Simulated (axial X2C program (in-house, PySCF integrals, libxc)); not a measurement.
**Relativistic diatomic calculation, with input and output: IRu**

IRu, single determinant with M_S = 3/2 and |Λ| = 2. Computed at this level: HF, spin-free X2C-1e, I dyall-cv3z, Ru dyall-cv3z (cores contracted) (axial X2C program (in-house, PySCF integrals, libxc)).

**Output**
```
spin-free X2C-1e  HF
basis functions 274  fitting functions 1300  grid points 5804
iter        total energy     max residual
   1     -11640.810677782     4.45e-01
   2     -11640.854606399     9.72e-03
   3     -11640.857773586     2.82e-02
   4     -11640.858391381     7.55e-03
   5     -11640.858533778     1.25e-03
   6     -11640.858580753     2.56e-03
   7     -11640.858590015     8.11e-04
   8     -11640.858591644     1.35e-04
   9     -11640.858592070     2.13e-04
  10     -11640.858592359     9.63e-05
  11     -11640.858592537     3.73e-05
  12     -11640.858592630     6.93e-05
  13     -11640.858592669     3.21e-05
  14     -11640.858592680     6.28e-06
  15     -11640.858592682     7.69e-06
  16     -11640.858592683     3.31e-06
  17     -11640.858592683     5.11e-07
converged
one-electron -16971.87872309  Coulomb 5158.56324218  exact exchange -313.00387333  xc functional 0.00000000  nuclear repulsion 485.46076155
correlated 15  virtual 339  natural virtual 90  E(MP2) -0.355963063  MP2 remainder -0.035348268
iter   CCSD correlation   residual
   1     -0.327105300   1.12e-01
   2     -0.333377109   4.66e-02
   3     -0.335335632   2.40e-02
   4     -0.335662146   1.17e-02
   5     -0.335822453   5.21e-03
   6     -0.335868288   2.27e-03
   7     -0.335875100   8.54e-04
   8     -0.335878888   3.66e-04
   9     -0.335875467   1.65e-04
  10     -0.335876506   7.34e-05
  11     -0.335876184   2.89e-05
  12     -0.335876484   1.44e-05
  13     -0.335876427   7.54e-06
  14     -0.335876456   3.84e-06
  15     -0.335876467   1.79e-06
(T) -0.013246905761769411  T1 0.0321  D1 0.0735  max T2 0.044
```

**The points of the curve**

```tsv
R (Å)	E (hartree)	dipole (D; origin at the first atom, positive when the second is positive)	highest filled (eV)	lowest empty (eV)
2.389	−11640.844109	5.69	−8.31	−0.47
2.466	−11640.853000	6.01	−8.40	−0.54
2.542	−11640.858593	6.33	−8.49	−0.61
2.631	−11640.861950	6.72	−8.59	−0.69
2.720	−11640.862773	7.11	−8.67	−0.78
```

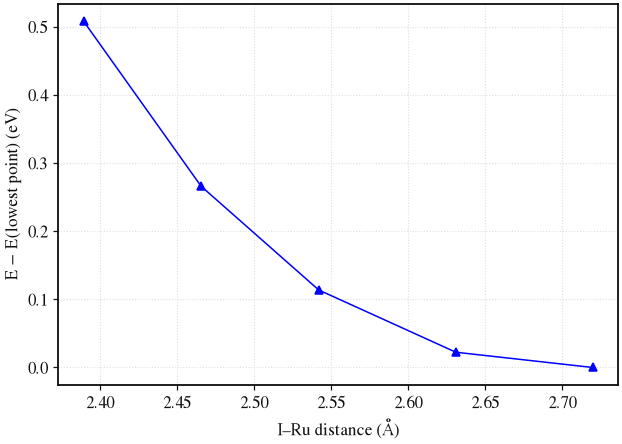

Fig. 1: Energy at 5 bond lengths, for one set of occupations held fixed; the line joins the points. The lowest point is at 2.72 Å, the end of the range, so no minimum is bracketed. The lowest point lies 1.73 eV below I + Ru.

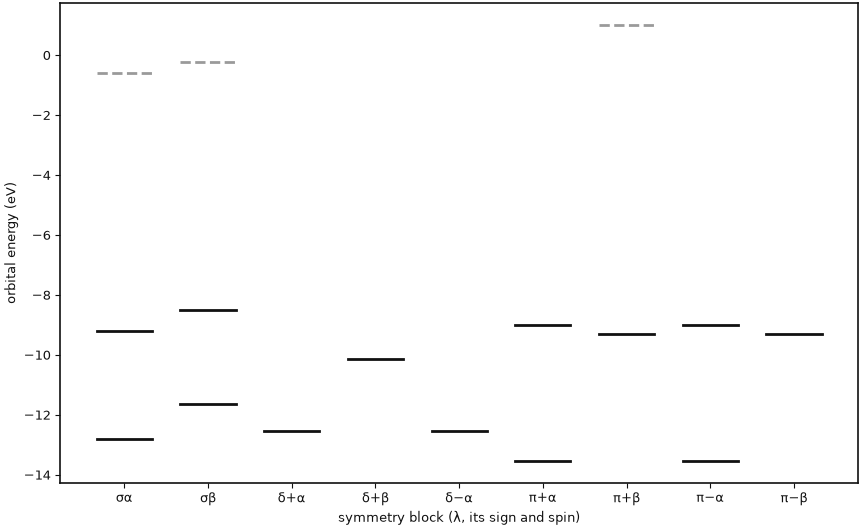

Fig. 2: Orbital energies near the frontier at 2.54 Å, filled (solid) and empty (dashed); a label such as π−α means λ = −1 and α spin. The highest filled orbital (σβ; 40 % I p, 39 % Ru d) lies at −8.49 eV, the lowest empty one (σα; 58 % Ru s, 35 % Ru p) at −0.61 eV.

**Input file**
```
{"zs": [53, 44], "q": 0, "bas": ["dyall-cv3z", "dyall-cv3z"], "levels": ["PBE0", "HF", "PBEsol"], "cc": true, "r0": 2.58, "thr": -2.0, "nmax": 90, "npts": 10, "nst": 2, "ntry": 6}
```

The line is the task of a batch: nuclear charges, charge, bases, the levels to run, a first guess of the distance and further settings. This report covers HF without spin-orbit coupling. The log is that of the reference distance 2.542 Å.

The run was one of a batch that the task file lists, launched with:
```bash
python <driver script> task.json out
```

**Key numbers**

| quantity | value |
| --- | --- |
| outcome | converged |
| largest ⟨S²⟩ along the curve | 3.77 |
| hardware | 1 thread of Arm Neoverse V1, 24 GiB of memory available, shared host |
| wall time | 10 s |
| peak memory | 1.1 GiB |

**Notes**

Hartree–Fock lacks correlation, so it usually binds too weakly. Caveats: 5 of the 10 points asked for were kept.
